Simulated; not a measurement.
## CHF3O: a changed input and its effect

System: CHF3O.
Method of the first run: RKS revPBE-D4/def2-TZVPP.

The geometry comes from this level: PBE0-D4/def2-TZVP. Text and figures count atoms from 1; the logs count them from 0 in places.

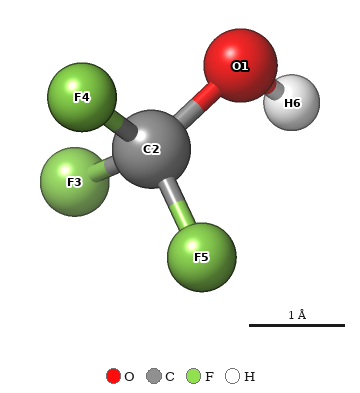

The input geometry (ball-and-stick view, seen at a tilt; atoms are numbered from 1 in the order of the input).

## Input, the first run
```yaml
crystal:
  periodic: [false, false, false]
  atoms:
    - {symbol: O, position_ang: [-0.272565, 0.227670, 1.031365]}
    - {symbol: C, position_ang: [0.125212, -0.213316, -0.170611]}
    - {symbol: F, position_ang: [-0.888477, -0.292342, -1.043321]}
    - {symbol: F, position_ang: [0.648614, -1.415566, -0.023827]}
    - {symbol: F, position_ang: [1.044262, 0.587690, -0.726628]}
    - {symbol: H, position_ang: [-0.657046, 1.105854, 0.933021]}
basis:
  gaussian: {orbitals: def2-TZVPP}
hamiltonian: {xc: {name: revPBE}, dispersion: d4}
output: {orbitals: {seedname: orbitals}}
```

Hardware: 2 CPU threads, shared host.

## Output (the first run)
```
Functional definition: revPBE
  parameter kappa = 1.245
  parameter beta = 0.06672455060314922
  exchange = pbe_x(kappa = kappa, mu = beta*pi^2/3)
  correlation = pbe_c(beta = beta)
858 factors; their error is unknown
mean field evaluation 1: about -11247.3934 eV, gradient 6.2e1 eV
mean field evaluation 2: about -11236.0461 eV, gradient 1.0e2 eV
mean field evaluation 4: about -11252.5883 eV, gradient 4.5e0 eV
mean field evaluation 8: about -11252.6087 eV, gradient 2.5e-1 eV
mean field evaluation 16: about -11252.5960 eV, gradient 7.6e-5 eV
mean field -11252.59599903 eV, -413.5252756810 hartree, gradient 7.6e-5 eV, S^2 0.000000; 0 other end points of the search recorded, 0 dependent functions left out
reference -11252.59602514 eV, -413.5252766404 hartree; 21, 21 occupied and 148, 148 virtual orbitals, 858 factors
Total energy: -11252.90339706 eV, -413.5365723501 hartree
```

For the second run the input was changed thus:
```diff
-hamiltonian: {xc: {name: revPBE}, dispersion: d4}
+hamiltonian: {xc: lda}
```

How does the second run compare with the first run?

The total energies belong to different models, so their difference says nothing on which is more stable or more accurate. The HOMO goes from −8.48 to −8.82 eV. The LUMO goes from −0.15 to −0.32 eV.

## Output (the second run)
```
Functional definition: SPW92
  exchange = slater_x
  correlation = pw_c
858 factors; their error is unknown
mean field evaluation 1: about -11176.1826 eV, gradient 6.1e1 eV
mean field evaluation 2: about -11163.7634 eV, gradient 1.1e2 eV
mean field evaluation 4: about -11181.2461 eV, gradient 5.0e0 eV
mean field evaluation 8: about -11181.2736 eV, gradient 2.6e-1 eV
mean field evaluation 16: about -11181.2614 eV, gradient 5.5e-5 eV
mean field -11181.26142046 eV, -410.9037782708 hartree, gradient 5.6e-5 eV, S^2 0.000000; 0 other end points of the search recorded, 0 dependent functions left out
reference -11181.26143945 eV, -410.9037789685 hartree; 21, 21 occupied and 148, 148 virtual orbitals, 858 factors
Total energy: -11181.26143945 eV, -410.9037789685 hartree
```

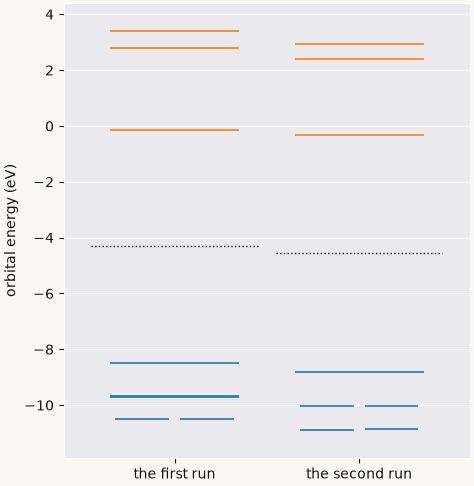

The five highest filled and three lowest empty orbital energies of the two runs; the dotted lines part filled from empty levels. The HOMO–LUMO gap is 8.34 eV in the first run and 8.50 eV in the second run.

## The two runs side by side

| quantity | the first run | the second run |
| --- | --- | --- |
| outcome | converged | converged |
| total energy (hartree) | −413.536572 | −410.903779 |
| HOMO (eV) | −8.48 | −8.82 |
| LUMO (eV) | −0.15 | −0.32 |
| basis functions | 169 | 169 |
| wall time (shared host) | 1.3 s | 0.75 s |
